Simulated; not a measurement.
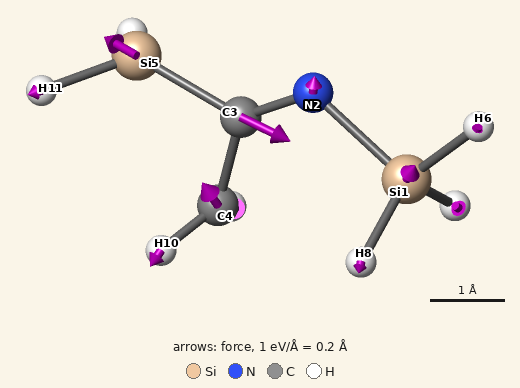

Starting geometry of C₂H₇NSi₂ (coarse preliminary run) with the computed forces as purple arrows. A ball-and-stick model, seen at a tilt.

The start comes from a force field.

All numbers below come from RKS PBE-D4/def2-SVP.

The input:
```yaml
crystal:
  periodic: [false, false, false]
  atoms:
    - {symbol: Si, position_ang: [-1.717600, -0.640400, 1.262700]}
    - {symbol: N, position_ang: [-0.907300, 0.730600, 0.536300]}
    - {symbol: C, position_ang: [0.117200, 0.529800, -0.175300]}
    - {symbol: C, position_ang: [0.881600, -0.660100, -0.499700]}
    - {symbol: Si, position_ang: [1.238300, 1.562100, -1.018200]}
    - {symbol: H, position_ang: [-2.929700, -0.038300, 1.991300]}
    - {symbol: H, position_ang: [-0.837600, -1.307600, 2.191100]}
    - {symbol: H, position_ang: [-2.197900, -1.483300, 0.167500]}
    - {symbol: H, position_ang: [1.768600, -0.857400, 0.015500]}
    - {symbol: H, position_ang: [0.746900, -1.014800, -1.499500]}
    - {symbol: H, position_ang: [1.263500, 1.463900, -2.463000]}
    - {symbol: H, position_ang: [2.651000, 1.660300, -0.474600]}
basis:
  gaussian: {orbitals: def2-SVP}
hamiltonian: {xc: pbe, dispersion: d4}
relax: {f_tol: 0.03, max_steps: 200}
```

Run as
```bash
dft run in.yaml --threads 4 --pin off --events-out ev --progress --plain --max-ram 10444MiB
```

**What follows when this structure is relaxed?**

It isn't relaxed: the largest force vector, on C3, is 3.88 eV/Å. The final displacements have little in common with the starting forces (cosine between the two patterns 0.27). Si5 moves most after the best rigid fit: 0.40 Å. Largest moves by element: Si 0.40 Å, C 0.29 Å, H 0.29 Å, N 0.05 Å. Some distances before and after: C4–Si5 2.310 → 1.917 Å, C3–Si5 1.742 → 1.887 Å, Si1–H7 1.443 → 1.509 Å, C4–H9 1.045 → 1.109 Å. Among the angles between lasting bonds that change: C4–C3–Si5 92.2° → 67.6°, N2–C3–Si5 134.5° → 151.3°, H9–C4–H10 120.4° → 111.6°. After 7 accepted moves (9 points after the start) the energy has fallen by 1.400 eV. The largest force component goes from 2.8 to 0.019 eV/Å. The line search rejected the trial steps at points 5, 7 of the run, counted from 0.

Timing: the run behind this (12 atoms in its input) took 11 s (wall time) on 4 threads of Intel Xeon Platinum 8375C. The host was shared, and the program was a development build.
